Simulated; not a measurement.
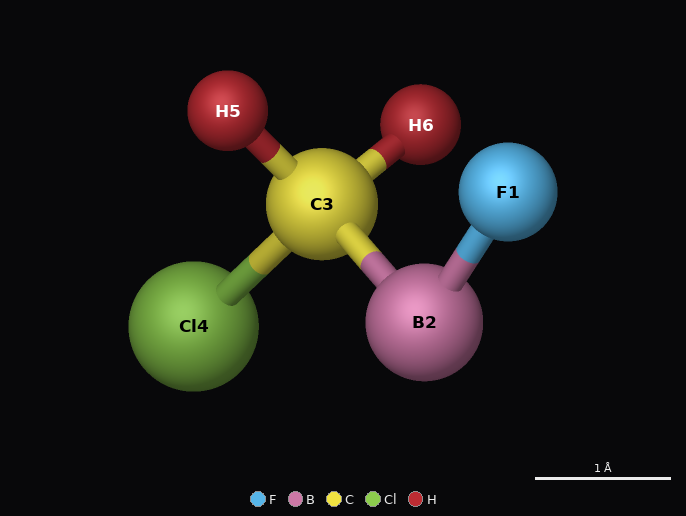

Numbered structure. State: charge −1, singlet. Computed geometry: PBE0-D4/def2-TZVPD optimisation. No frequency run is at hand to confirm it as a minimum.

What is the geometry at C3?

C3 has 4 neighbours (B2 at 1.63, Cl4 at 1.80, H5 at 1.10, H6 at 1.10 Å); the arrangement is tetrahedral.

What is the geometry at B2?

B2 has 2 neighbours (F1 at 1.38, C3 at 1.63 Å); the arrangement is bent.

What is the dihedral angle F1–B2–C3–Cl4?

180° in size, that is anti.

A run of the PBE0-D4/def2-TZVPD calculation behind this (6 atoms in its input) took 28 s of wall time on 2 threads of Intel Xeon Platinum 8259CL. The host was shared, so the time is rough. The program was a development build.
